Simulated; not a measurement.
# Atomic motion in the optical modes of InAs

A single layer of InAs with a hexagonal cell, 0.7 Å from its lowest to its highest nuclei; a = 4.361 Å in the plane. The arrows show how the atoms move in one of the vibrations at the zone centre; half a period later all arrows turn round. Modes computed with PBE by linear response.

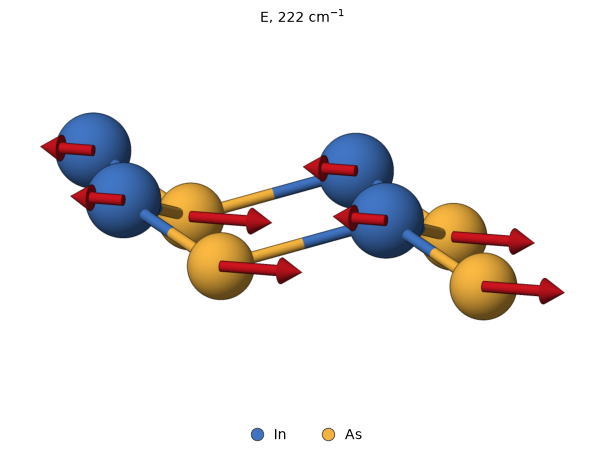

The E mode at 222 cm⁻¹ is twofold, so the motion can also point elsewhere; in it the As and In atoms move against each other, As 1.5 times as far as In, the inverse of their mass ratio.

Cost of the run (DFPT phonons, PBE, InAs, 2 atoms, k-mesh 9×9×1, cutoff 420 eV): 11 s of wall time on 8 threads of Intel Xeon Platinum 8581C at 2.30GHz (Emerald Rapids), shared host.
